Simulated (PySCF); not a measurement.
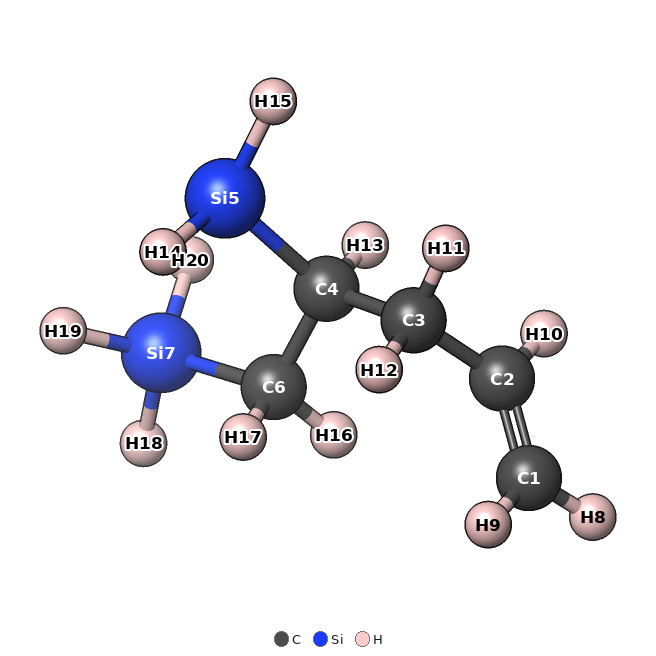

The species is neutral and a spin doublet. Computed geometry: GFN2-xTB optimisation. No frequency run is at hand to confirm it as a minimum. Method: UKS B3LYP, pcH-1 on C H Si, non-relativistic (PySCF 2.14.0).

Give the isotropic hyperfine couplings (Fermi-contact term alone) of C1, C2, C3, C4, Si5, C6, Si7, H8, H9, H10, H11, H12, H13, H14, H15, H16, H17, H18, H19, H20.

| atom | isotope | a_iso (MHz) |
| --- | --- | --- |
| C1 | 13C | 1.2 |
| C2 | 13C | 11.7 |
| C3 | 13C | 35.9 |
| C4 | 13C | 17.4 |
| Si5 | 29Si | −421.0 |
| C6 | 13C | 0.1 |
| Si7 | 29Si | −6.4 |
| H8 | 1H | 1.8 |
| H9 | 1H | 0.4 |
| H10 | 1H | −0.4 |
| H11 | 1H | 4.0 |
| H12 | 1H | −0.5 |
| H13 | 1H | 1.5 |
| H14 | 1H | 26.8 |
| H15 | 1H | 28.2 |
| H16 | 1H | −2.1 |
| H17 | 1H | −0.2 |
| H18 | 1H | 15.1 |
| H19 | 1H | 17.3 |
| H20 | 1H | 5.1 |

The geometry is semi-empirical. Around Si such bond lengths and angles can be off by a tenth of an ångström or more and by several degrees, and values that hang on the shape move with them.

The PySCF run behind this (20 atoms in its input) needed 2.9 min of wall time on one thread of Intel Xeon at 2.7 GHz, with a peak memory of 1.2 GiB. The host was shared with other jobs, which can slow a run.
